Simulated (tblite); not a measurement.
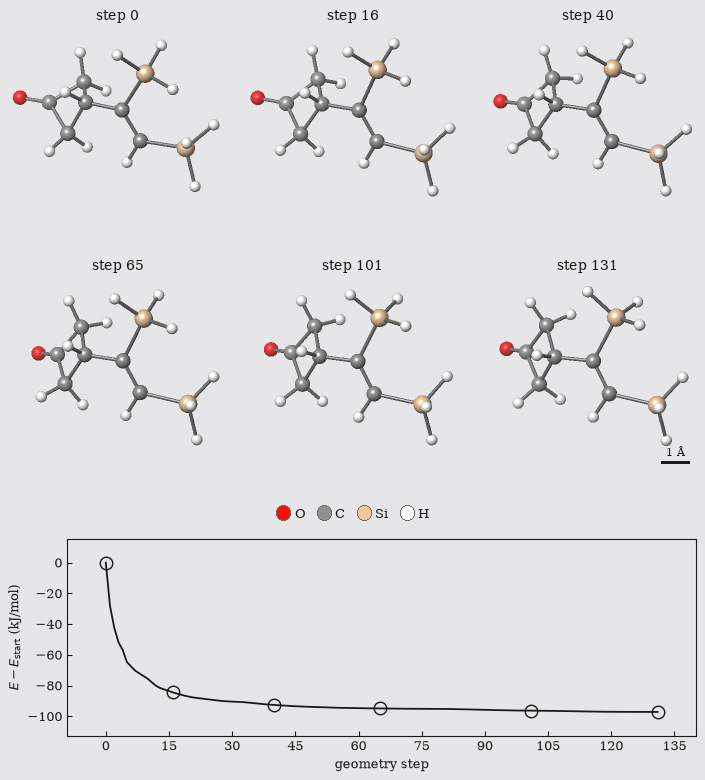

Frames of a relaxation of C6H12OSi2, marked on the history of the run. The picture is a ball-and-stick view, seen at a tilt.

Computed with GFN2-xTB geometry optimisation, gas phase in tblite 0.8.0. 

**Describe the path.**

Over 131 geometry steps the energy falls by 97.2 kJ/mol. The atom that moves furthest after the best rigid fit is an H atom (1.18 Å). By element the largest moves are H 1.18 Å, O 0.85 Å, C 0.60 Å, Si 0.42 Å. Near-neighbour distances that change, for instance: Si–Si 3.143 → 3.547 Å, C–Si 1.829 → 1.879 Å, C–C 1.463 → 1.504 Å, C–C 1.512 → 1.547 Å. Bond angles that change, for instance: H–C–H 118.7° → 108.6°, C–C–H 116.5° → 108.4°, H–C–H 116.4° → 108.7°. Among other motions, torsion angles change about C–C by about 30°, C–Si by about 25°, C–C by about 25°. Cost: 1.4 s on 1 thread of Arm Neoverse V1, on a shared host. From step 0 to 16: an H atom moves most (0.33 Å), energy −84.5 kJ/mol. From step 16 to 40: the O atom moves most (0.46 Å), energy −8.15 kJ/mol. From step 40 to 65: the O atom moves most (0.37 Å), energy −2.25 kJ/mol. From step 65 to 101: an H atom moves most (0.34 Å), energy −1.41 kJ/mol. From step 101 to 131: an H atom moves most (0.29 Å), energy −0.85 kJ/mol.
